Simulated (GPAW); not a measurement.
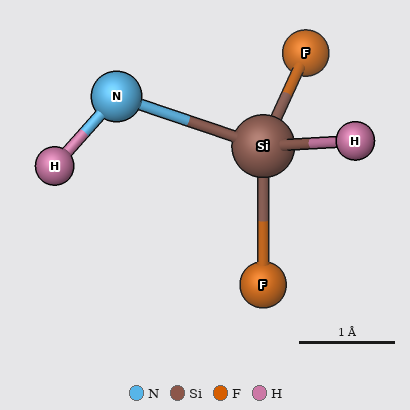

Fig. 1: The structure as given in the input (ball-and-stick view, seen at a tilt).

Run report: SiNH2F2, property calculation

SiNH2F2, multiplicity 2, computed with PBE/real-space grid, UKS, scalar-relativistic datasets (GPAW 26.7.0).

The geometry comes from this level: PBE0-D4/def2-TZVP.

Input (gs.py):
```python
import numpy as np
from ase.io import read
from ase.units import Debye
from gpaw import GPAW

molecule = read('gs.xyz')
molecule.center(vacuum=4.5)
molecule.set_initial_magnetic_moments([0.25, 0.25, 0.25, 0.25, 0.0, 0.0])

gpaw_calc = GPAW(mode='fd',
                 h=0.18,
                 symmetry='off',
                 occupations={'name': 'fermi-dirac', 'width': 0.0, 'fixmagmom': True},
                 xc='PBE',
                 maxiter=150,
                 txt='-')
molecule.calc = gpaw_calc

energy = molecule.get_potential_energy()
print(f'Energy: {energy:.5f} eV')
forces = molecule.get_forces()
print('Forces (eV/Ang)')
for symbol, f in zip(molecule.symbols, forces):
    print(f'{symbol:2} {f[0]:9.4f} {f[1]:9.4f} {f[2]:9.4f}')
dipole = molecule.get_dipole_moment() / Debye
print(f'Dipole                  {np.linalg.norm(dipole):.3f} D')
print('Moments:', molecule.get_magnetic_moments().round(3))
```

File gs.xyz:
```
6

N     -0.025400     1.001700    -0.903700
Si     0.188000    -0.244900     0.273000
F      1.578700    -0.941400    -0.004700
F     -0.908600    -1.390200     0.207400
H     -0.977800     1.156700    -1.236500
H      0.187200     0.354100     1.618300
```

Launched with:
```bash
python gs.py
```

Output:
```
__  _  _
 | _ |_)|_||  |
 |__||  | ||/\| - 26.7.0

units:  Angstrom and eV
cores:  1
OpenMP: False

Versions:
  Python: 3.12.14
  ASE:    3.29.0
  Numpy:  2.5.5
  Scipy:  1.18.1
  Libxc:  7.0.0

        _gpaw.cpython-312-aarch64-linux-gnu.so

Input parameters:
  mode=FD(),
  h=0.18,
  maxiter=150,
  occupations=Occupations(name='fermi-dirac', width=0.0, fixmagmom=True),
  symmetry=Symmetry(point_group=False, time_reversal=False),
  xc=XC(name='PBE')

Diagonalizing LCAO Hamiltonian
Converting LCAO to fd mode
        .---------------------------.
       /|                           |
      / |                           |
     /  |                           |
    /   |                           |
   /    |                           |
  /     |                           |
 *      |                           |
 |      |                           |
 |      |          H                |
 |      |                           |
 |      |         Si                |
 |      |      FH N  F              |
 |      |                           |
 |      |                           |
 |      .---------------------------.
 |     /                           /
 |    /                           /
 |   /                           /
 |  /                           /
 | /                           /
 |/                           /
 *---------------------------*

Atoms  # Å, Bohr magnetons
|   | symbol |        x |        y |        z |    initial magnetic moments |
|---|--------|----------|----------|----------|-----------------------------|
| 0 |      N | 5.452400 | 6.891900 | 4.832800 | ( 0.0000,  0.0000,  0.2500) |
| 1 |     Si | 5.665800 | 5.645300 | 6.009500 | ( 0.0000,  0.0000,  0.2500) |
| 2 |      F | 7.056500 | 4.948800 | 5.731800 | ( 0.0000,  0.0000,  0.2500) |
| 3 |      F | 4.569200 | 4.500000 | 5.943900 | ( 0.0000,  0.0000,  0.2500) |
| 4 |      H | 4.500000 | 7.046900 | 4.500000 | ( 0.0000,  0.0000,  0.0000) |
| 5 |      H | 5.665000 | 6.244300 | 7.354800 | ( 0.0000,  0.0000,  0.0000) |

Unit cell  # Å
| periodic |         x |         y |         z |   lengths |    angles |
|----------|-----------|-----------|-----------|-----------|-----------|
|       no | 11.556500 |  0.000000 |  0.000000 | 11.556500 | 90.000000 |
|       no |  0.000000 | 11.546900 |  0.000000 | 11.546900 | 90.000000 |
|       no |  0.000000 |  0.000000 | 11.854800 | 11.854800 | 90.000000 |

Number of symmetries: 1
Symmetry operations  # r_c * U_cc + t_c -> r_c
|   | kind |            matrix            |
|---|------|------------------------------|
| 0 |  E   |  1, 0, 0,  0, 1, 0,  0, 0, 1 |

BZ-sampling:
  Number of BZ points: 1
  Number of IBZ points: 1

  Monkhorst-Pack size: [1, 1, 1]
  Monkhorst-Pack shift: [0, 0, 0]

K-points  # in reciprocal-cell coordinates
|   |                                coordinates |     weight |
|---|--------------------------------------------|------------|
| 0 | (  0.00000000,   0.00000000,   0.00000000) | 1.00000000 |

Uniform wave function grid shape: (np.int64(63), np.int64(63), np.int64(63))
Spin-components: 2 (collinear spins)
Bands:           18
Projectors:      26
Spin-degeneracy: 1
Datatype:        float64

  Storage: CPU
  Wave functions: 72_013_536 bytes (72_013_536 per core)

Parallelization:
  kpt:    1
  domain: 1
  band:   1

Density:
  Valence electrons: 25.0
  Components: 2
  Grid points: [64 64 64]
  Charge: 0.0  # |e|

Potential:
  Grid points: [64 64 64]

species:
  N:
    name:    Nitrogen
    Z:       7.0
    valence: 5
    core:    2
    charge:  0.0  # [|e|]
    file:    N.PBE.gz
    compensation charges:
      type: gauss
      rc: 0.18  # [Å]
      lmax: 2
    cutoffs:
      filter: 1.11  # [Å]
      core: 0.96  # [Å]
    projectors
    | kind |    occ | energy [eV] | rcut [Å] |
    |------|--------|-------------|----------|
    |   2s |  2.000 |     -18.583 |    0.603 |
    |   2p |  3.000 |      -7.089 |    0.529 |
    |    s |        |       8.629 |    0.603 |
    |    p |        |      20.123 |    0.529 |
    |    d |        |       0.000 |    0.577 |

    Using partial waves for N as LCAO basis

  Si:
    name:    Silicon
    Z:       14.0
    valence: 4
    core:    10
    charge:  0.0  # [|e|]
    file:    Si.PBE.gz
    compensation charges:
      type: gauss
      rc: 0.33  # [Å]
      lmax: 2
    cutoffs:
      filter: 1.86  # [Å]
      core: 2.06  # [Å]
    projectors
    | kind |    occ | energy [eV] | rcut [Å] |
    |------|--------|-------------|----------|
    |   3s |  2.000 |     -10.812 |    1.058 |
    |   3p |  2.000 |      -4.081 |    1.058 |
    |    s |        |      16.399 |    1.058 |
    |    p |        |      23.130 |    1.058 |
    |    d |        |       0.000 |    1.058 |

    Using partial waves for Si as LCAO basis

  F:
    name:    Fluorine
    Z:       9.0
    valence: 7
    core:    2
    charge:  0.0  # [|e|]
    file:    F.PBE.gz
    compensation charges:
      type: gauss
      rc: 0.20  # [Å]
      lmax: 2
    cutoffs:
      filter: 1.14  # [Å]
      core: 0.74  # [Å]
    projectors
    | kind |    occ | energy [eV] | rcut [Å] |
    |------|--------|-------------|----------|
    |   2s |  2.000 |     -29.898 |    0.635 |
    |   2p |  5.000 |     -11.110 |    0.635 |
    |    s |        |      -2.687 |    0.635 |
    |    p |        |      16.102 |    0.635 |
    |    d |        |       0.000 |    0.635 |

    Using partial waves for F as LCAO basis

  H:
    name:    Hydrogen
    Z:       1.0
    valence: 1
    core:    0
    charge:  0.0  # [|e|]
    file:    H.PBE.gz
    compensation charges:
      type: gauss
      rc: 0.15  # [Å]
      lmax: 2
    cutoffs:
      filter: 0.85  # [Å]
      core: 0.53  # [Å]
    projectors
    | kind |    occ | energy [eV] | rcut [Å] |
    |------|--------|-------------|----------|
    |   1s |  1.000 |      -6.494 |    0.476 |
    |    s |        |      20.717 |    0.476 |
    |    p |        |       0.000 |    0.476 |

    Using partial waves for H as LCAO basis

Reference energy: -14821.207649  # eV

eigensolver:
  PPCG
  Converge bands: occupied
  niter=2

density mixing:
  MSR1-Mixer
  Pratt-step length: 0.05
  Maximum mixing coefficient: 0.75
  Old densities: 10
  SVD Regularization: 0.005
  Good broyden scale: 1.0
  Trust region scale: 1.0
  Backstep threshold: 4.0
  History deletion threshold: 6.0
  Fourier metric: weight=20.0, sigma=0.015

occupation numbers:
  Fixed magnetic moment: 1.000
  # Zero width

FastPoissonSolver using
    Stencil: 6*3+1=19 point O(h^6) finite-difference Laplacian
    FFT axes: []
    FST axes: [np.int64(0), np.int64(1), np.int64(2)]

xc functional:
  name: PBE with 2 nearest neighbor stencil
interpolation: tri-quintic # 5. degree polynomial

Initialization done in: 2.262 s

convergence criteria:
- Maximum [total energy] change in last 3 cyles: 0.0005 eV / valence electron
- Maximum integral of absolute [dens]ity change: 0.0001 electrons / valence electron
- Maximum integral of absolute [eigenst]ate change: 4e-08 eV^2 / valence electron
maximum number of iterations: 150

SCF iterations
|iter     |     time |      energy | eigst |  dens |  magmom |
|---------|----------|-------------|-------|-------|---------|
|iter:   1| 00:00:04 |  -32.531200 | +1.08 |       |  +0.9973|
|iter:   2| 00:00:07 |  -32.112106 | -0.13 | -0.66 |  +0.9974|
|iter:   3| 00:00:10 |  -30.632013 | +0.31 | -0.70 |  +0.9990|
|iter:   4| 00:00:13 |  -30.710690 | -0.69 | -1.22 |  +0.9996|
|iter:   5| 00:00:15 |  -30.733903 | -1.30 | -1.63 |  +1.0000|
|iter:   6| 00:00:18 |  -30.735017 | -2.12 | -2.24 |  +1.0000|
|iter:   7| 00:00:21 |  -30.735317c| -2.98 | -2.68 |  +1.0000|
|iter:   8| 00:00:23 |  -30.735391c| -3.55 | -3.02 |  +1.0000|
|iter:   9| 00:00:26 |  -30.735398c| -4.47 | -3.52 |  +1.0000|
|iter:  10| 00:00:29 |  -30.735401c| -4.86 | -3.82 |  +1.0000|
|iter:  11| 00:00:32 |  -30.735402c| -5.58 | -4.25c|  +1.0000|
|iter:  12| 00:00:35 |  -30.735402c| -6.11 | -4.56c|  +1.0000|
|iter:  13| 00:00:37 |  -30.735402c| -6.71 | -4.91c|  +1.0000|
|iter:  14| 00:00:40 |  -30.735402c| -7.31 | -5.19c|  +1.0000|
|iter:  15| 00:00:42 |  -30.735402c| -7.77c| -5.50c|  +1.0000|

Converged in 15 steps
SCF loop duration: 39.506 s (2.634 s/step)
Energy contributions relative to reference atoms: (reference = -14821.207649)

Energy contributions:
  Kinetic:          37.975450
  Coulomb:         -38.908805
  Zero:              0.832270
  External:          0.000000
  Xc:              -30.634317
  Entropy:           0.000000
  Spinorbit:         0.000000
  ----------------------------
  Free energy:     -30.735402
  Extrapolated:    -30.735402

dipole moment: (-0.300711, 0.191974, 0.069458)  # |e|*Ang

Total magnetic moment: (0.000000, 0.000000, 1.000000)

Local magnetic moments
|        x |        y |         z |
|----------|----------|-----------|
| 0.000000 | 0.000000 |  0.313484 |  # N    0
| 0.000000 | 0.000000 |  0.006325 |  # Si   1
| 0.000000 | 0.000000 |  0.005816 |  # F    2
| 0.000000 | 0.000000 |  0.002073 |  # F    3
| 0.000000 | 0.000000 | -0.005392 |  # H    4
| 0.000000 | 0.000000 |  0.012069 |  # H    5

Fermi levels: -3.214, -6.566
Eigenvalues  # (at kpt = [0.000, 0.000, 0.000])
| band index |      eig [eV] | occ [0-1] |      eig [eV] | occ [0-1] |
|------------|---------------|-----------|---------------|-----------|
|          0 |       -30.457 |     1.000 |       -30.446 |     1.000 |
|        ... |               |           |               |           |
|          5 |       -12.042 |     1.000 |       -11.921 |     1.000 |
|          6 |       -11.767 |     1.000 |       -11.668 |     1.000 |
|          7 |       -10.921 |     1.000 |       -10.825 |     1.000 |
|          8 |       -10.554 |     1.000 |       -10.521 |     1.000 |
|          9 |       -10.243 |     1.000 |       -10.224 |     1.000 |
|         10 |        -9.498 |     1.000 |        -9.273 |     1.000 |
|         11 |        -8.259 |     1.000 |        -7.334 |     1.000 |
|         12 |        -7.787 |     1.000 |        -5.797 |     0.000 |
|         13 |        -0.631 |     0.000 |        -0.475 |     0.000 |
|         14 |        -0.237 |     0.000 |        -0.181 |     0.000 |
|         15 |        -0.060 |     0.000 |         0.082 |     0.000 |
|         16 |         0.309 |     0.000 |         0.360 |     0.000 |
|         17 |         0.980 |     0.000 |         1.048 |     0.000 |

Gap: 5.166 eV
Transition (v -> c):
  (s=1, k=0, n=12, [0.00, 0.00, 0.00]) -> (s=0, k=0, n=13, [0.00, 0.00, 0.00])
No difference between direct/indirect transitions
vacuum-level: 0.000  # V
Energy: -30.73540 eV

Forces  # eV/Ang
|        x |        y |        z |
|----------|----------|----------|
|  0.27551 |  0.23124 | -0.21548 |  # N    0
| -0.24790 |  0.85837 |  0.20248 |  # Si   1
|  1.06960 | -0.34378 | -0.22472 |  # F    2
| -0.66630 | -0.85996 |  0.05412 |  # F    3
| -0.31973 |  0.06689 | -0.11678 |  # H    4
|  0.01008 |  0.12295 |  0.19946 |  # H    5

Force computation time: 0.119  # s
Forces (eV/Ang)
N     0.2755    0.2312   -0.2155
Si   -0.2479    0.8584    0.2025
F     1.0696   -0.3438   -0.2247
F    -0.6663   -0.8600    0.0541
H    -0.3197    0.0669   -0.1168
H     0.0101    0.1230    0.1995
Dipole                  1.746 D
Moments: [ 0.313  0.006  0.006  0.002 -0.005  0.012]
```

Results in brief:

```csv
quantity,value
outcome,converged
energy relative to the program's reference atoms,−30.7354 eV
largest force,1.146 eV/Å
dipole moment,1.75 D
hardware,"1 thread of Arm Neoverse V1, 24 GiB of memory available, shared host"
wall time,43 s
peak memory,0.94 GiB
```
